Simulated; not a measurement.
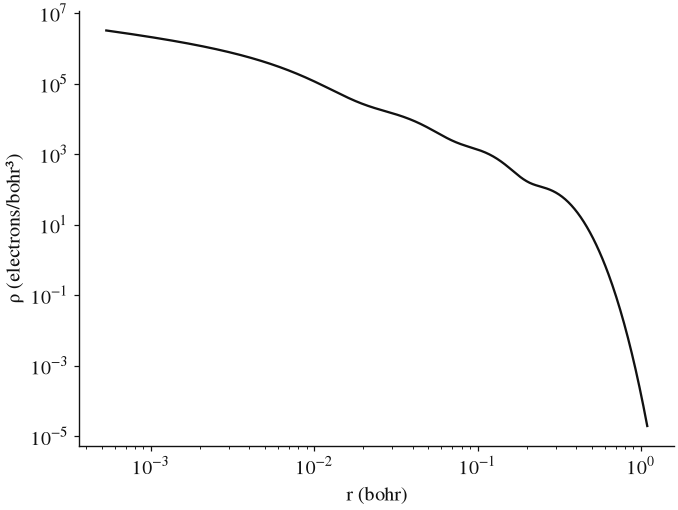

System: the plutonium ion Pu⁴⁵⁺, configuration [Kr] 4d10 4f3 (4f5/2: 3). All numbers are computed, not measured: Dirac Kohn-Sham, PBE, spin-unpolarised, spherical densities, point nucleus (the in-house radial solver).

```
Z 94
configuration [Kr] 4d10 4f3 5s0 5p0 5d0
relativity Dirac
functional pbe,pbe
spin unpolarised
j_filling energy
nucleus point
c 137.035999084
```

The plot shows the electron density ρ(r) on a logarithmic scale.

**Describe it and give its main numbers.**

The density falls from 3.2×10⁶ electrons/bohr³ at the inner end (r = 0.00053 bohr) to 0.001 at r = 0.916 bohr, a common measure of the size of an atom or ion. The steps in the slope mark the shells; the radial density has its minima at 0.017, 0.073 and 0.21 bohr.

The run behind this took 0.18 s of wall time on one thread (processor not recorded).
